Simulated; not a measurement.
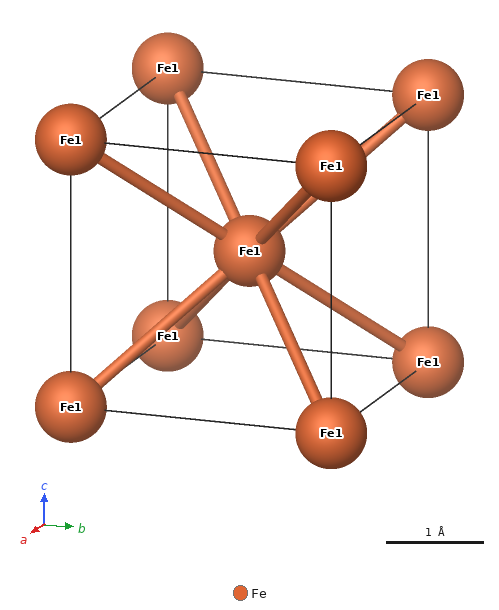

The structure (ball-and-stick view of the cell 2 times as large as that of the calculation, set on its symmetry axes, seen slightly off an axis; atoms are numbered from 1 in the order of the input). Near neighbours in the crystal (not all of them lie inside the picture): Fe has 8 Fe at 2.49 Å.

## What a change does: single-point calculation on Fe

System: Fe (1 atom in the cell).
Method of run A: DFT PBEsol, scalar-relativistic, plane waves, PAW, spin-polarised.

Text and figures count atoms from 1; the logs count them from 0 in places.

### Input, run A
```yaml
crystal:
  lattice:
    - [-1.435, 1.435, 1.435]
    - [1.435, -1.435, 1.435]
    - [1.435, 1.435, -1.435]
  atoms:
    - { symbol: Fe, position: [0.0, 0.0, 0.0], spin: 2.5 }
basis:
  ecutwfc: 600
  ecutrho_ratio: 5
kpoints:
  mp_grid: { grid: [20, 20, 20] }
hamiltonian:
  xc: pbesol
scf:
  occupations: { method: gaussian, width: 0.05 }
output:
  forces: true
  stress: true
  eigenvalues: true
  populations: true
magnetization:
  spin_polarized: true
```

Hardware: 4 threads of an x86-64 CPU, shared host.

### Output, shortened to warnings, some set-up lines, iterations and results (run A)
```
Basis set: ecut = 600 eV, 381 PW (Γ), exchange–correlation on 48×48×48 points (8 copies of the dense FFT grid, shifted against one another)
Symmetry: 48 space group operations
k-points: 256 of 8000
Initial density: superposition of atomic densities (chi_scale 0.1, normalization cell)
[...]
SCF iter   1: F=—  HF=-4449.025017 eV  |F-HF|=—  |Δ(HF+E_count)|=         —  Δρ=8.83e-2 (↑8.83e-2 ↓7.54e-2)  dr2=1.87e0  dr2_m=8.56e-2  M=2.112 μB ∫|m|=2.142 μB  β_m=0.30  …
SCF iter   2: F=—  HF=-4448.227397 eV  |F-HF|=—  |Δ(HF+E_count)|=   7.98e-1  Δρ=4.00e-2 (↑4.00e-2 ↓2.05e-2)  dr2=4.94e-2  dr2_m=8.47e-2  M=2.272 μB ∫|m|=2.336 μB  β_m=0.28  …
SCF iter   3: F=—  HF=-4448.431683 eV  |F-HF|=—  |Δ(HF+E_count)|=   2.04e-1  Δρ=2.07e-2 (↑2.07e-2 ↓1.90e-2)  dr2=4.30e-3  dr2_m=3.93e-2  M=2.241 μB ∫|m|=2.312 μB  β_m=0.62  …
SCF iter   4: F=—  HF=-4448.776085 eV  |F-HF|=—  |Δ(HF+E_count)|=   3.44e-1  Δρ=1.52e-2 (↑1.52e-2 ↓2.33e-3)  dr2=2.18e-2  dr2_m=6.25e-3  M=2.250 μB ∫|m|=2.350 μB  β_m=0.81  …
SCF iter   5: F=—  HF=-4448.797735 eV  |F-HF|=—  |Δ(HF+E_count)|=   2.17e-2  Δρ=1.67e-3 (↑1.65e-3 ↓1.67e-3)  dr2=6.61e-4  dr2_m=3.18e-5  M=2.244 μB ∫|m|=2.352 μB  β_m=0.77  …
SCF iter   6: F=—  HF=-4448.797593 eV  |F-HF|=—  |Δ(HF+E_count)|=   1.42e-4  Δρ=1.82e-4 (↑1.82e-4 ↓1.76e-4)  dr2=3.43e-7  dr2_m=3.31e-6  M=2.239 μB ∫|m|=2.346 μB  β_m=0.88  …
SCF iter   7: F=—  HF=-4448.797602 eV  |F-HF|=—  |Δ(HF+E_count)|=   8.82e-6  Δρ=1.23e-4 (↑1.23e-4 ↓7.11e-5)  dr2=2.34e-7  dr2_m=9.96e-7  M=2.238 μB ∫|m|=2.347 μB  β_m=0.85  …
SCF iter   8: F=—  HF=-4448.797602 eV  |F-HF|=—  |Δ(HF+E_count)|=   4.20e-9  Δρ=4.05e-5 (↑1.62e-5 ↓4.05e-5)  dr2=6.97e-8  dr2_m=8.09e-8  M=2.238 μB ∫|m|=2.347 μB  β_m=0.93  …
SCF iter   9: F=-4448.797602 eV  HF=-4448.797602 eV  |F-HF|=9.88e-10  |Δ(HF+E_count)|=   1.94e-8  Δρ=5.34e-6 (↑5.34e-6 ↓2.29e-6)  dr2=1.52e-9  dr2_m=1.38e-9  M=2.238 μB …
SCF 1 converged in 9 iterations: F = -4448.797602 eV  dr2 = 1.52e-9
SCF converged after 9 iterations
Magnetization: 2.2382 μB (9.1191 up, 6.8809 down)
Absolute magnetization: 2.3472 μB (∫|ρ↑−ρ↓|, with the PAW one-centre terms)
Spin contamination: 0.0363 ħ² per cell (⟨S²⟩ above its minimum at these occupations)
Per-site moments (μB) at R_I (Å): [(2.281278611611904, 1.0252658249053024)]
Free energy (F): -4448.797602 eV
Harris-Foulkes:  -4448.797602 eV  (|F-HF|=9.88e-10)
Internal energy: -4448.796281 eV  (E = F + TS)
E sigma→0 (E₀):  -4448.796942 eV
Entropy (-TS):   -0.001321 eV (-1.321 meV/atom)
Fermi energy:    17.464685 eV
--- Per-component energies (eV) ---
  E_band       = -225.830129
  E_kinetic    = 349.267968
  E_local      = -2112.702444  (includes V_loc(G=0)·N_el)
  E_nonlocal   = 220.588744
  E_hartree    = 882.947381
  E_xc         = -116.616007
  E_vxc        = -150.759413  (∫ρ·V_xc dr)
  E_paw        = -1335.293781  (= ΣΔE_a)
  E_vpaw       = -298.117323  (= ΣTr[D̂ρ^β])
  E_aug_tail   = -0.000114  (compensation charges beyond the density's cutoff)
  E_ewald      = -2337.167230
  E_core_change = 0.179202  (= ΣΔE_core)
  E_smearing   = -0.001321  (= −TS)
  E_closure    = -0.000000  (closes the sum)
  Σ components = -4448.797602   (vs F -4448.797602, Δ=0.00e0)
--- Forces (eV/Å), atoms counted from 1 ---
  atom   1  Fe    -0.00000000    -0.00000000     0.00000000
  max |Σ_I F_I| component: 1.27e-31 eV/Å
--- Stress (GPa, compression-positive) ---
      -15.888647      -0.000000       0.000000
       -0.000000     -15.888647      -0.000000
        0.000000      -0.000000     -15.888647
  P = ⅓ Tr σ = -15.8886 GPa (-158.886 kbar)
--- Löwdin populations: 1 site ---
  site symbol       q [e]    m [muB]
     0     Fe     15.7744     2.3070
  spilling = 0.014102 (of n_electrons = 16.000000)
```

The input of run B differs as follows (lines with − go, lines with + come):
```diff
-    - [-1.435, 1.435, 1.435]
-    - [1.435, -1.435, 1.435]
-    - [1.435, 1.435, -1.435]
+    - [-1.3854772669, 1.3854772669, 1.3854772669]
+    - [1.3854772669, -1.3854772669, 1.3854772669]
+    - [1.3854772669, 1.3854772669, -1.3854772669]
-    - { symbol: Fe, position: [0.0, 0.0, 0.0], spin: 2.5 }
+    - { symbol: Fe, position: [0.0, 0.0, 0.0], spin: 2.51 }
```

Predict how the results change.

With the same functional and potentials, run B lies 52.7 meV per atom lower. The net moment of the cell goes from 2.24 to 2.07 μB. The pressure goes from −15.89 to 3.87 GPa. The volume per atom goes from 11.82 to 10.64 Å³. The number of SCF iterations is the same. The plane waves at Γ go from 381 to 369.

### Output, shortened to warnings, some set-up lines, iterations and results (run B)
```
Basis set: ecut = 600 eV, 369 PW (Γ), exchange–correlation on 48×48×48 points (8 copies of the dense FFT grid, shifted against one another)
Symmetry: 48 space group operations
k-points: 256 of 8000
Initial density: superposition of atomic densities (chi_scale 0.1, normalization cell)
[...]
SCF iter   1: F=—  HF=-4449.122118 eV  |F-HF|=—  |Δ(HF+E_count)|=         —  Δρ=1.19e-1 (↑1.19e-1 ↓7.76e-2)  dr2=2.34e0  dr2_m=1.64e-1  M=1.997 μB ∫|m|=2.014 μB  β_m=0.30  …
SCF iter   2: F=—  HF=-4448.124997 eV  |F-HF|=—  |Δ(HF+E_count)|=   9.97e-1  Δρ=2.98e-2 (↑2.98e-2 ↓2.15e-2)  dr2=3.66e-2  dr2_m=4.49e-2  M=2.131 μB ∫|m|=2.175 μB  β_m=0.29  …
SCF iter   3: F=—  HF=-4448.389558 eV  |F-HF|=—  |Δ(HF+E_count)|=   2.65e-1  Δρ=1.77e-2 (↑1.54e-2 ↓1.77e-2)  dr2=4.19e-3  dr2_m=2.36e-2  M=2.098 μB ∫|m|=2.148 μB  β_m=0.56  …
SCF iter   4: F=—  HF=-4448.808792 eV  |F-HF|=—  |Δ(HF+E_count)|=   4.19e-1  Δρ=9.73e-3 (↑9.73e-3 ↓5.69e-3)  dr2=1.57e-2  dr2_m=1.41e-3  M=2.075 μB ∫|m|=2.144 μB  β_m=0.78  …
SCF iter   5: F=—  HF=-4448.850195 eV  |F-HF|=—  |Δ(HF+E_count)|=   4.14e-2  Δρ=3.90e-3 (↑3.90e-3 ↓1.86e-3)  dr2=2.35e-3  dr2_m=1.06e-4  M=2.068 μB ∫|m|=2.143 μB  β_m=0.80  …
SCF iter   6: F=—  HF=-4448.850342 eV  |F-HF|=—  |Δ(HF+E_count)|=   1.48e-4  Δρ=4.34e-4 (↑4.34e-4 ↓2.52e-4)  dr2=3.04e-6  dr2_m=1.13e-5  M=2.065 μB ∫|m|=2.142 μB  β_m=0.90  …
SCF iter   7: F=—  HF=-4448.850347 eV  |F-HF|=—  |Δ(HF+E_count)|=   4.66e-6  Δρ=2.52e-4 (↑2.52e-4 ↓1.14e-4)  dr2=1.64e-6  dr2_m=3.22e-6  M=2.065 μB ∫|m|=2.142 μB  β_m=0.95  …
SCF iter   8: F=—  HF=-4448.850347 eV  |F-HF|=—  |Δ(HF+E_count)|=   1.14e-7  Δρ=4.65e-5 (↑4.65e-5 ↓3.52e-5)  dr2=8.02e-9  dr2_m=1.56e-7  M=2.065 μB ∫|m|=2.142 μB  β_m=0.89  …
SCF iter   9: F=-4448.850347 eV  HF=-4448.850347 eV  |F-HF|=5.49e-9  |Δ(HF+E_count)|=   3.00e-9  Δρ=1.30e-5 (↑1.30e-5 ↓3.68e-6)  dr2=6.88e-9  dr2_m=6.17e-9  M=2.065 μB …
SCF 1 converged in 9 iterations: F = -4448.850347 eV  dr2 = 6.88e-9
SCF converged after 9 iterations
Magnetization: 2.0652 μB (9.0326 up, 6.9674 down)
Absolute magnetization: 2.1424 μB (∫|ρ↑−ρ↓|, with the PAW one-centre terms)
Spin contamination: 0.0264 ħ² per cell (⟨S²⟩ above its minimum at these occupations)
Per-site moments (μB) at R_I (Å): [(2.0871683644745955, 0.9898832703385171)]
Free energy (F): -4448.850347 eV
Harris-Foulkes:  -4448.850347 eV  (|F-HF|=5.49e-9)
Internal energy: -4448.849671 eV  (E = F + TS)
E sigma→0 (E₀):  -4448.850009 eV
Entropy (-TS):   -0.000676 eV (-0.676 meV/atom)
Fermi energy:    19.946669 eV
--- Per-component energies (eV) ---
  E_band       = -190.401411
  E_kinetic    = 352.753493
  E_local      = -1982.551830  (includes V_loc(G=0)·N_el)
  E_nonlocal   = 219.128859
  E_hartree    = 834.995299
  E_xc         = -117.942303
  E_vxc        = -152.529556  (∫ρ·V_xc dr)
  E_paw        = -1334.704937  (= ΣΔE_a)
  E_vpaw       = -297.188012  (= ΣTr[D̂ρ^β])
  E_aug_tail   = -0.000124  (compensation charges beyond the density's cutoff)
  E_ewald      = -2420.707330
  E_core_change = 0.179202  (= ΣΔE_core)
  E_smearing   = -0.000676  (= −TS)
  E_closure    = 0.000000  (closes the sum)
  Σ components = -4448.850347   (vs F -4448.850347, Δ=0.00e0)
--- Forces (eV/Å), atoms counted from 1 ---
  atom   1  Fe    -0.00000000     0.00000000     0.00000000
  max |Σ_I F_I| component: 2.47e-31 eV/Å
--- Stress (GPa, compression-positive) ---
        3.867347      -0.000000       0.000000
       -0.000000       3.867347       0.000000
        0.000000       0.000000       3.867347
  P = ⅓ Tr σ = 3.8673 GPa (38.673 kbar)
--- Löwdin populations: 1 site ---
  site symbol       q [e]    m [muB]
     0     Fe     15.7844     2.1191
  spilling = 0.013473 (of n_electrons = 16.000000)
```

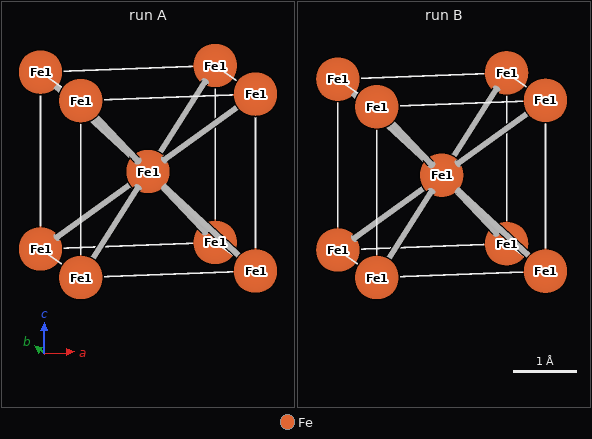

The two input geometries at one scale (ball-and-stick view of the cell 2 times as large as that of the calculation, set on its symmetry axes, seen slightly off an axis). The atoms keep their places relative to the cell (all moves are under 0.005 Å). Cell: a = b = c 2.870 → 2.771 Å (−3.5 %). Volume −10.0 %. Among the contacts that change: Fe1–Fe1 2.485 → 2.400 Å.

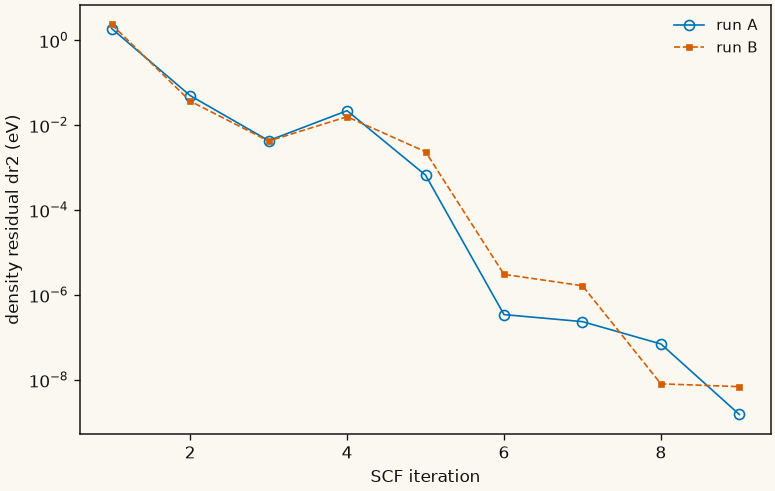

Convergence of the two runs: density residual dr2 against the SCF iteration. Run A takes 9 iterations in all, and run B takes 9.

### The two runs side by side

| quantity | run A | run B |
| --- | --- | --- |
| outcome | converged | converged |
| free energy per atom (eV) | −4448.7976 | −4448.8503 |
| energy per atom, smearing taken to zero (eV) | −4448.7969 | −4448.8500 |
| net moment of the cell (μB) | 2.24 | 2.07 |
| absolute moment of the cell (μB) | 2.35 | 2.14 |
| pressure (GPa) | −15.89 | 3.87 |
| volume per atom (Å³) | 11.82 | 10.64 |
| largest force (eV/Å) | 0.000 | 0.000 |
| SCF iterations | 9 | 9 |
| irreducible k-points | 256 | 256 |
| plane waves at Γ | 381 | 369 |
| wall time (shared host) | 2.5 s | 2.4 s |

For run A: The cell is under a tension of 15.9 GPa at this level, so it is not at its equilibrium volume.
